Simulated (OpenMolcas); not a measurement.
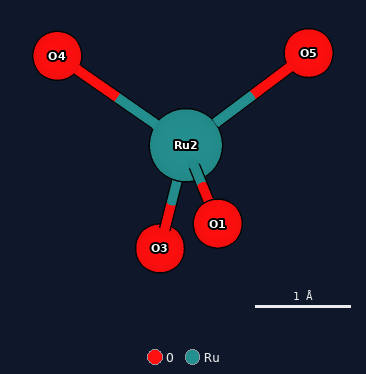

The structure (ball-and-stick view, seen at a tilt; atoms are numbered from 1 in the order of the input). Sticks mark near contacts. Bond lengths as drawn: O–Ru 1.66 Å.

**Single-point calculation, with input and output: RuO₄ (part 1 of 3)**

RuO₄, computed with CASSCF/ANO-RCC-VDZP, DKH2 (OpenMolcas 26.06).

The geometry comes from this level: PBE0-D4/def2-TZVP.

**Input**
```
&GATEWAY
 Coord=mol.xyz
 Basis=ANO-RCC-MB
 Group=NoSym

&SEWARD

&RASSCF
 FileOrb=$CurrDir/step1.LocOrb
 Alter=2
 1 27 38
 1 39 41
 Spin=1
 Nactel=2 0 0
 Inactive=37
 Ras2=2
 OrbListing=Nothing
>>> COPY $Project.RunFile RUNFIL1
>>> COPY $Project.RasOrb INPORB

&GATEWAY
 Coord=mol.xyz
 Basis=ANO-RCC-VDZP
 Group=NoSym
 RICD

&SEWARD
>>> COPY $Project.RunFile RUNFIL2

&EXPBAS

&RASSCF
 FileOrb=$Project.ExpOrb
 Spin=1
 Nactel=2 0 0
 Inactive=37
 Ras2=2
 OrbListing=Nothing
 OrbAppear=Compact
```

**File mol.xyz**
```
5

O     -0.839900    -0.286700     1.406400
Ru     0.000000     0.000000     0.000000
O      1.399200    -0.898800    -0.003100
O     -0.938400    -0.430700    -1.303700
O      0.379100     1.616200    -0.099600
```

Run on 1 thread of Intel Xeon (Granite Rapids), 64 GiB of memory available, shared host.

Launched with:
```bash
export MOLCAS_MEM=1860
pymolcas step2.inp > step2.log
```

**The program's output**
```
--- Start Module: gateway ---

                                              &GATEWAY

                       available to each process: 1.9 GB of memory, 1 thread

++    Symmetry information:
      ---------------------

                    Character Table for C1

                             E
                    a        1  x, y, xy, Rz, z, xz, Ry, yz, Rx, I
--

++    Basis set information:
      ----------------------

      Basis set label: O.ANO-RCC...2S1P.

      Electronic valence basis set:
      ------------------
      Associated Effective Charge   8.000000 au
      Associated Actual Charge      8.000000 au
      Nuclear Model: Point charge

      Shell  nPrim  nBasis  Cartesian Spherical Contaminant
         s      14       2        X
         p       9       1        X

      Basis set label: RU.ANO-RCC...5S4P2D.

      Electronic valence basis set:
      ------------------
      Associated Effective Charge  44.000000 au
      Associated Actual Charge     44.000000 au
      Nuclear Model: Point charge

      Shell  nPrim  nBasis  Cartesian Spherical Contaminant
         s      21       5        X
         p      18       4        X
         d      13       2                 X

      Basis set label: O.ANO-RCC...2S1P.

      Electronic valence basis set:
      ------------------
      Associated Effective Charge   8.000000 au
      Associated Actual Charge      8.000000 au
      Nuclear Model: Point charge

      Shell  nPrim  nBasis  Cartesian Spherical Contaminant
         s      14       2        X
         p       9       1        X
--

++    Molecular structure info:
      -------------------------

                    ************************************************
                    **** Cartesian Coordinates / bohr, angstrom ****
                    ************************************************

     Center  Label                x              y              z                     x              y              z
        1      O1              -1.587181      -0.541784       2.657711             -0.839900      -0.286700       1.406400
        2      RU2              0.000000       0.000000       0.000000              0.000000       0.000000       0.000000
        3      O3               2.644105      -1.698486      -0.005858              1.399200      -0.898800      -0.003100
        4      O4              -1.773319      -0.813905      -2.463636             -0.938400      -0.430700      -1.303700
        5      O5               0.716395       3.054175      -0.188217              0.379100       1.616200      -0.099600

                    ***************************************
                    *    InterNuclear Distances / bohr    *
                    ***************************************

               1 O1            2 RU2           3 O3            4 O4            5 O5
    1 O1       0.000000
    2 RU2      3.142626        0.000000
    3 O3       5.131894        3.142639        0.000000
    4 O4       5.131948        3.142706        5.131938        0.000000
    5 O5       5.131929        3.142711        5.131969        5.132081        0.000000

                    *******************************************
                    *    InterNuclear Distances / angstrom    *
                    *******************************************

               1 O1            2 RU2           3 O3            4 O4            5 O5
    1 O1       0.000000
    2 RU2      1.663006        0.000000
    3 O3       2.715681        1.663013        0.000000
    4 O4       2.715710        1.663049        2.715705        0.000000
    5 O5       2.715700        1.663051        2.715721        2.715780        0.000000
--

            Nuclear Potential Energy            522.85178591 au

--- Stop Module: gateway /rc=_RC_ALL_IS_WELL_ ---

--- Start Module: seward ---

                                              &SEWARD

                       available to each process: 1.9 GB of memory, 1 thread

               SEWARD will generate:
                  Multipole Moment integrals up to order  2
                  Kinetic Energy integrals
                  Nuclear Attraction integrals (point charge)
                  One-Electron Hamiltonian integrals
                  Velocity integrals
                  Relativistic Douglas-Kroll-Hess integrals:
                    - Parametrization         : EXP
                    - DKH order of Hamiltonian: 2
                    - DKH order of Properties : 0
                         - multipole moment operators
                         - electric potential operators
                         - contact operators
                  Orbital angular momentum around (  0.0000  -0.0000   0.0000 )
                  Velocity quadrupole around (  0.0000  -0.0000   0.0000 )
                  Atomic mean-field integrals
                  Two-Electron Repulsion integrals

                   Integrals are discarded if absolute value <: 1.00E-14
                   Integral cutoff threshold is set to       <: 1.00E-16

            Nuclear Potential Energy            522.85178591 au

      Basis set specifications :
      Symmetry species         a
      Basis functions           47

--- Stop Module: seward /rc=_RC_ALL_IS_WELL_ ---
--- Module seward spent 4 seconds ---

--- Start Module: rasscf ---

                                              &RASSCF

                       available to each process: 1.9 GB of memory, 1 thread

      Header of the ONEINT file:
      --------------------------

      OrdInt status: non-squared

      Cartesian coordinates in angstrom:
      -----------------------------------------------------
      No.  Label        X            Y            Z
      -----------------------------------------------------
       1   O1        -0.83990000  -0.28670000   1.40640000
       2   RU2        0.00000000   0.00000000   0.00000000
       3   O3         1.39920000  -0.89880000  -0.00310000
       4   O4        -0.93840000  -0.43070000  -1.30370000
       5   O5         0.37910000   1.61620000  -0.09960000
      -----------------------------------------------------
      Nuclear repulsion energy =  522.85178591

++    Wave function specifications:
      -----------------------------

      Number of closed shell electrons          74
      Number of electrons in active shells       2
      Max number of holes in RAS1 space          0
      Max nr of electrons in RAS3 space          0
      Number of inactive orbitals               37
      Number of active orbitals                  2
      Number of secondary orbitals               8
      Spin quantum number                      0.0
      State symmetry                             1
--

++    Orbital specifications:
      -----------------------

      Symmetry species                           1
                                                 a
      Frozen orbitals                            0
      Inactive orbitals                         37
      Active orbitals                            2
      RAS1 orbitals                              0
      RAS2 orbitals                              2
      RAS3 orbitals                              0
      Secondary orbitals                         8
      Deleted orbitals                           0
      Number of basis functions                 47
--

++    CI expansion specifications:
      ----------------------------

      Number of CSFs                             3
      Number of spin combinations                3
      Number of determinants                     4
      Number of root(s) required                 1
      Root chosen for geometry opt.              1
      CI root used                               1

      highest root included in the CI            1
      max. size of the explicit Hamiltonian      3
--

++    Optimization specifications:
      ----------------------------

      RASSCF algorithm: Conventional
      Maximum number of macro iterations       200
      Maximum number of SX iterations          100
      Threshold for RASSCF energy            1.000E-08
      Threshold for max MO rotation          1.000E-01
      Threshold for max BLB element          1.000E-04
      Level shift parameter                  5.000E-01
      Make Quasi-Newton update
--

      The MO-coefficients are taken from the file:
      step1.LocOrb
      Title:Localised orbitals

      Total molecular charge    0.00

      Molecular orbitals exchanged:
        In symmetry  1 :  27  38
        In symmetry  1 :  39  41

      ************************************************************************************************************************
      *                                            Wave function control section                                             *
      ************************************************************************************************************************

                                         RASSCF iterations: Energy and convergence statistics
                                         ----------------------------------------------------
```

Timing: the OpenMolcas run behind this (5 atoms in its input) took 23 s of wall time on one thread of Intel Xeon 6975P-C (Granite Rapids). The machine was shared, so the time is rough.
